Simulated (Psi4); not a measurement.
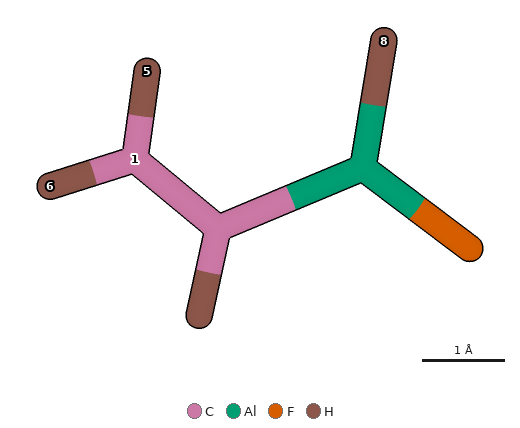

Fig. 1: The input geometry (stick view, seen at a tilt; atoms are numbered from 1 in the order of the input). Sticks mark near contacts.

Run report: C2H4AlF, single-point calculation

The run: single-point calculation of C2H4AlF, SMILES C=[CH][AlH][F]. Method and program: B3LYP/6-311+G**, RKS (Psi4 1.11).

The geometry comes from this level: PBE0-D4/def2-TZVP.

Input (c2h4alf.py):
```python
import psi4

psi4.set_memory('1600 MB')
psi4.set_num_threads(1)
psi4.core.set_output_file('psi4.out', False)

geom = psi4.geometry("""
0 1
C      0.611900     1.238300    -0.082900
C     -0.207300     0.389100     0.543300
Al    -0.435800    -1.365900    -0.215900
F     -1.430800    -2.467800     0.507700
H      1.139800     0.961500    -0.994300
H      0.802500     2.249300     0.272800
H     -0.698800     0.740100     1.449200
H      0.310600    -1.801800    -1.535700
units angstrom
symmetry c1
""")

options = {'basis': '6-311+G**', 'scf_type': 'df', 'guess': 'sad'}
psi4.set_options(options)

result = psi4.energy('B3LYP')
print('E =', round(result, 9))
```

Hardware: 1 thread of AMD EPYC (Zen 3), 192 GiB of memory available, shared host.

Run as:
```bash
python c2h4alf.py
```

The program's output:
```
=> Loading Basis Set <=

    Name: 6-311+G**
    Role: ORBITAL
    Keyword: BASIS

         ---------------------------------------------------------
                                   SCF
                              RKS Reference
                        1 Threads,   1525 MiB Core
         ---------------------------------------------------------

  ==> Geometry <==

    Molecular point group: c1
    Full point group: C1

    Geometry (in Angstrom), charge = 0, multiplicity = 1:

       Center              X                  Y                   Z               Mass
    ------------   -----------------  -----------------  -----------------  -----------------
         C            1.051292828084     2.076600027121    -0.198161577580    12.000000000000
         C            0.232092828084     1.227400027121     0.428038422420    12.000000000000
         AL           0.003592828084    -0.527599972879    -0.331161577580    26.981538530000
         F           -0.991407171916    -1.629499972879     0.392438422420    18.998403162730
         H            1.579192828084     1.799800027121    -1.109561577580     1.007825032230
         H            1.241892828084     3.087600027121     0.157538422420     1.007825032230
         H           -0.259407171916     1.578400027121     1.333938422420     1.007825032230
         H            0.749992828084    -0.963499972879    -1.650961577580     1.007825032230

  Running in c1 symmetry.

  Rotational constants: A =      0.85086  B =      0.09582  C =      0.08612 [cm^-1]
  Rotational constants: A =  25508.27353  B =   2872.54202  C =   2581.80125 [MHz]
  Nuclear repulsion =  136.223402690787367

  Charge       = 0
  Multiplicity = 1
  Electrons    = 38
  Nalpha       = 19
  Nbeta        = 19

  ==> Algorithm <==

  SCF Algorithm Type is DF.
  DIIS enabled.
  MOM disabled.
  Fractional occupation disabled.
  Guess Type is SAD.
  Energy threshold   = 1.00e-06
  Density threshold  = 1.00e-06
  Integral threshold = 1.00e-12

  ==> Primary Basis <==

  Basis Set: 6-311+G**
    Blend: 6-311+G**
    Number of shells: 60
    Number of basis functions: 120
    Number of Cartesian functions: 124
    Spherical Harmonics?: true
    Max angular momentum: 2

  ==> DFT Potential <==

   => LibXC <=

    Version 7.1.2

   => Composite Functional: B3LYP <=

    B3LYP Hyb-GGA Exchange-Correlation Functional

    Deriv               =              1
    GGA                 =           TRUE
    Meta                =          FALSE

    Exchange Hybrid     =           TRUE
    MP2 Hybrid          =          FALSE

   => Exchange Functionals <=

    0.0800   Slater exchange
    0.7200         Becke 88

   => Exact (HF) Exchange <=

    0.2000               HF

   => Correlation Functionals <=

    0.1900   Vosko, Wilk & Nusair (VWN5_RPA)
    0.8100   Lee, Yang & Parr

   => LibXC Density Thresholds  <==

    XC_HYB_GGA_XC_B3LYP:  1.00E-15

   => Molecular Quadrature <=

    Radial Scheme          =       TREUTLER
    Pruning Scheme         =           NONE
    Nuclear Scheme         =       TREUTLER

    Blocking Scheme        =         OCTREE
    BS radius alpha        =              1
    Pruning alpha          =              1
    Radial Points          =             75
    Spherical Points       =            302
    Total Points           =         174566
    Total Blocks           =           1348
    Max Points             =            256
    Max Functions          =            117
    Weights Tolerance      =       1.00E-15

   => Loading Basis Set <=

    Name: (6-311+G** AUX)
    Role: JKFIT
    Keyword: DF_BASIS_SCF

  ==> Integral Setup <==

  DFHelper Memory: AOs need 0.065 GiB; user supplied 0.661 GiB.
  SCF_SUBTYPE=INCORE selected. In-core MEM_DF algorithm will be used.
  Using in-core AOs.

  ==> MemDFJK: Density-Fitted J/K Matrices <==

    J tasked:                   Yes
    K tasked:                   Yes
    wK tasked:                   No
    Memory [MiB]:               676
    Algorithm:                 Core
    Schwarz Cutoff:           1E-12
    Mask sparsity (%):       4.7222
    Fitting Condition:        1E-10

   => Auxiliary Basis Set <=

  Basis Set: (6-311+G** AUX)
    Blend: HEAVY-AUG-CC-PVTZ-JKFIT
    Number of shells: 172
    Number of basis functions: 578
    Number of Cartesian functions: 713
    Spherical Harmonics?: true
    Max angular momentum: 4

  Cached 100.0% of DFT collocation blocks in 0.457 [GiB].

  Minimum eigenvalue in the overlap matrix is 9.2541072773E-05.
  Reciprocal condition number of the overlap matrix is 1.1096556930E-05.
    Using symmetric orthogonalization.

  ==> Pre-Iterations <==

  SCF Guess: Superposition of Atomic Densities via on-the-fly atomic UHF (no occupation information).

   -------------------------
    Irrep   Nso     Nmo
   -------------------------
     A        120     120
   -------------------------
    Total     120     120
   -------------------------

  ==> Iterations <==

                           Total Energy        Delta E     RMS |[F,P]|

   @DF-RKS iter SAD:  -420.09556044387921   -4.20096e+02   0.00000e+00
   @DF-RKS iter   1:  -420.58714600866455   -4.91586e-01   8.06884e-03 ADIIS/DIIS
   @DF-RKS iter   2:  -420.03517058154142    5.51975e-01   1.16704e-02 ADIIS/DIIS
   @DF-RKS iter   3:  -421.01616190214230   -9.80991e-01   1.05854e-03 ADIIS/DIIS
   @DF-RKS iter   4:  -421.01866295152178   -2.50105e-03   7.41295e-04 ADIIS/DIIS
   @DF-RKS iter   5:  -421.02140350599785   -2.74055e-03   1.87666e-04 ADIIS/DIIS
   @DF-RKS iter   6:  -421.02160630630885   -2.02800e-04   5.21346e-05 DIIS
   @DF-RKS iter   7:  -421.02162434044101   -1.80341e-05   2.10262e-05 DIIS
   @DF-RKS iter   8:  -421.02162740949478   -3.06905e-06   1.47085e-06 DIIS
   @DF-RKS iter   9:  -421.02162742953715   -2.00424e-08   3.03405e-07 DIIS
  Energy and wave function converged.

  ==> Post-Iterations <==

   Electrons on quadrature grid:
      Ntotal   =   37.9999808955 ; deviation = -1.910e-05

    Orbital Energies [Eh]
    ---------------------

    Doubly Occupied:

       1A    -56.030011     2A    -24.639022     3A    -10.195803
       4A    -10.169994     5A     -4.141904     6A     -2.699282
       7A     -2.694264     8A     -2.690693     9A     -1.146777
      10A     -0.775046    11A     -0.580473    12A     -0.484055
      13A     -0.461573    14A     -0.421626    15A     -0.411015
      16A     -0.406396    17A     -0.360132    18A     -0.303318
      19A     -0.300480

    Virtual:

      20A     -0.062816    21A     -0.011352    22A     -0.005561
      23A      0.003364    24A      0.020034    25A      0.035978
      26A      0.046290    27A      0.048234    28A      0.065335
      29A      0.075571    30A      0.082243    31A      0.090184
      32A      0.117074    33A      0.118451    34A      0.137663
      35A      0.140266    36A      0.151229    37A      0.170549
      38A      0.188894    39A      0.213172    40A      0.230850
      41A      0.245335    42A      0.248786    43A      0.272958
      44A      0.293708    45A      0.320124    46A      0.341368
      47A      0.363390    48A      0.395447    49A      0.429889
      50A      0.464558    51A      0.468719    52A      0.498169
      53A      0.523094    54A      0.558359    55A      0.572708
      56A      0.617357    57A      0.635013    58A      0.654955
      59A      0.688825    60A      0.719717    61A      0.740861
      62A      0.760936    63A      0.762976    64A      0.791421
      65A      0.833405    66A      0.857912    67A      0.893879
      68A      0.926941    69A      1.024649    70A      1.089064
      71A      1.308608    72A      1.325973    73A      1.362808
      74A      1.397112    75A      1.422973    76A      1.452286
      77A      1.463156    78A      1.512578    79A      1.574127
      80A      1.655046    81A      1.660115    82A      1.668945
      83A      1.770628    84A      1.831842    85A      1.968813
      86A      2.003360    87A      2.024416    88A      2.070037
      89A      2.101270    90A      2.165228    91A      2.250266
      92A      2.397732    93A      2.539656    94A      2.599574
      95A      2.644404    96A      2.678209    97A      2.693654
      98A      2.715284    99A      2.875118   100A      2.914244
     101A      3.202135   102A      3.482244   103A      3.721690
     104A      3.807803   105A      3.811915   106A      3.853035
     107A      3.895780   108A      4.028518   109A      4.095910
     110A      4.479305   111A      6.308808   112A      6.362440
     113A      6.378397   114A      7.955120   115A      8.242204
     116A      8.338566   117A     23.674356   118A     24.225891
     119A     66.823889   120A    120.396873

    Final Occupation by Irrep:
              A
    DOCC [    19 ]
    NA   [    19 ]
    NB   [    19 ]

  @DF-RKS Final Energy:  -421.02162742953715

   => Energetics <=

    Nuclear Repulsion Energy =            136.2234026907873670
    One-Electron Energy =                -852.6397909495487966
    Two-Electron Energy =                 328.9458305606974022
    DFT Exchange-Correlation Energy =     -33.5510697314731203
    Empirical Dispersion Energy =           0.0000000000000000
    VV10 Nonlocal Energy =                  0.0000000000000000
    Total Energy =                       -421.0216274295371477

Computation Completed

Properties will be evaluated at   0.000000,   0.000000,   0.000000 [a0]

Properties computed using the SCF density matrix

 Multipole Moments:

 ------------------------------------------------------------------------------------
     Multipole            Electronic (a.u.)      Nuclear  (a.u.)        Total (a.u.)
 ------------------------------------------------------------------------------------

 L = 1.  Multiply by 2.5417464519 to convert [e a0] to [Debye]
 Dipole X            :         -3.6102215            4.0365069            0.4262854
 Dipole Y            :         -6.4494144            7.1847407            0.7353263
 Dipole Z            :          1.1051029           -1.2527749           -0.1476720
 Magnitude           :                                                    0.8626883

 ------------------------------------------------------------------------------------

	total time  =         10 seconds =       0.17 minutes
```

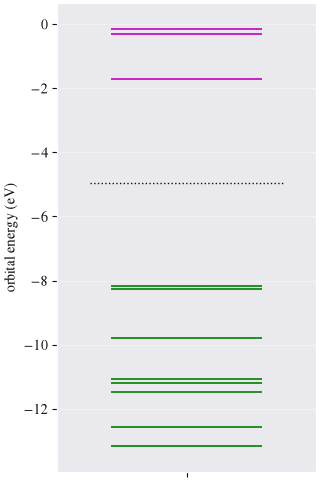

Fig. 2: Orbital energies near the frontier; the dotted line parts filled from empty levels, and levels within 0.02 eV of each other stand side by side. Highest filled −8.18 eV, lowest empty −1.71 eV, 6.47 eV apart.

Summary:

| quantity | value |
| --- | --- |
| outcome | converged |
| total energy | −421.021627 hartree |
| basis functions | 120 |
| HOMO | −8.18 eV |
| LUMO | −1.71 eV |
| dipole moment | 2.19 D |
| wall time | 12 s |
| peak memory | 0.73 GiB |
